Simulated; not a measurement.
# Work function of Pb(533)

A slab of Pb(533) between vacuum on both sides (PBE-D3(BJ), 18 × 6 k-points in the plane). The curve is the electrostatic potential energy of an electron, averaged over planes parallel to the surface; zero is the Fermi level.

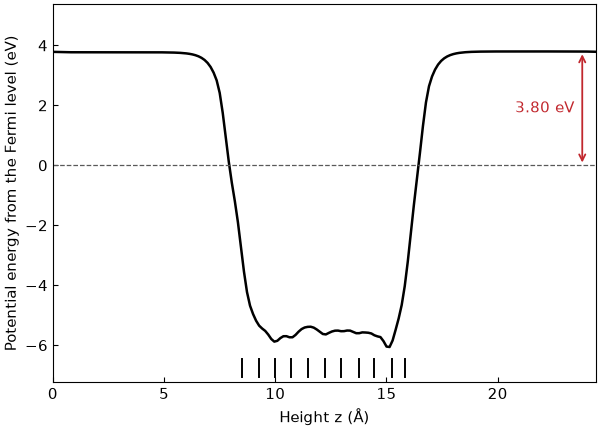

Away from the slab the potential is flat, and its height above the Fermi level is the work function: 3.80 eV on the upper face and 3.77 eV on the lower one. The ticks at the foot mark the 11 atomic layers, 7.3 Å from the first to the last. Near the lower face the layers keep the bulk's spacing, near the upper one they are relaxed. Near the atoms the curve depends on how their cores are smoothed; only its flat parts count here.

Values given without a source come from calculations.

Measured cost: 1.8 min on 4 threads of Intel Xeon 6975P-C (Granite Rapids), shared host (SCF and DOS, PBE-D3(BJ), Pb, 11 atoms, k-mesh 18×6×1, cutoff 420 eV).
